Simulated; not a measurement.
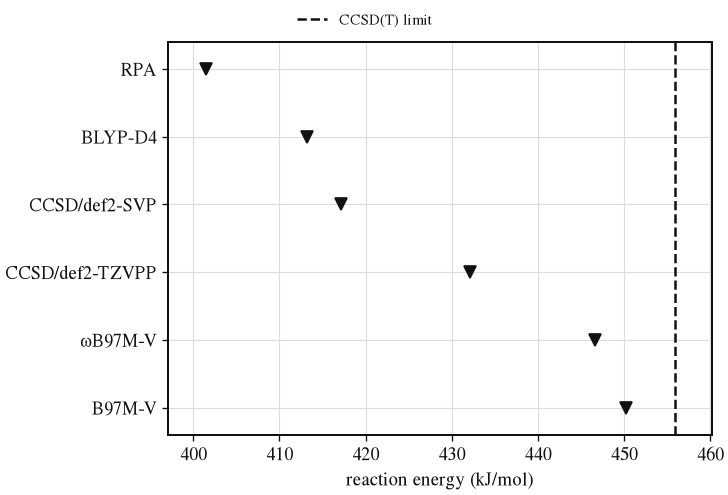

Electronic reaction energy of C₂H₆ClGaO (C[O][Ga]([CH3])[Cl]) → Cl ([Cl]) [doublet] + C₂H₆GaO (C[O][Ga][CH3]) [doublet] (SMILES in brackets) at several levels (functionals in def2-TZVPP unless a basis is named), isolated molecules at PBE0-D4 triple-zeta geometries, minima by their frequencies, no zero-point or thermal terms. The line is frozen-core CCSD(T) at the basis limit (MP2 extrapolated from triple and quadruple zeta, plus CCSD(T) less MP2 in a smaller set). RPA holds a correlation term that converges slowly with the basis, so part of the distance to the limit is basis error. The distance of CCSD/def2-SVP and CCSD/def2-TZVPP to the limit includes basis error. The limit lies 15.4 kJ/mol from CCSD(T)/def2-TZVPP, so the line itself is uncertain by a part of that.

Which level comes closest to the line (CCSD(T) limit), and which misses most?

Answer. Closest B97M-V (450.3 kJ/mol), against 455.9 kJ/mol; farthest RPA (401.4 kJ/mol).

Give the values.

Answer.
```
          level  kJ/mol  less CCSD(T) limit
            RPA   401.4               −54.4
        BLYP-D4   413.2               −42.7
  CCSD/def2-SVP   417.1               −38.7
CCSD/def2-TZVPP   432.1               −23.8
        ωB97M-V   446.7                −9.2
         B97M-V   450.3                −5.6
  CCSD(T) limit   455.9                 0.0
```

Caveats: no scalar relativity up to krypton; outer-core shells are correlated without core-valence functions, which makes the correlated values less sure; one conformer of each flexible molecule.
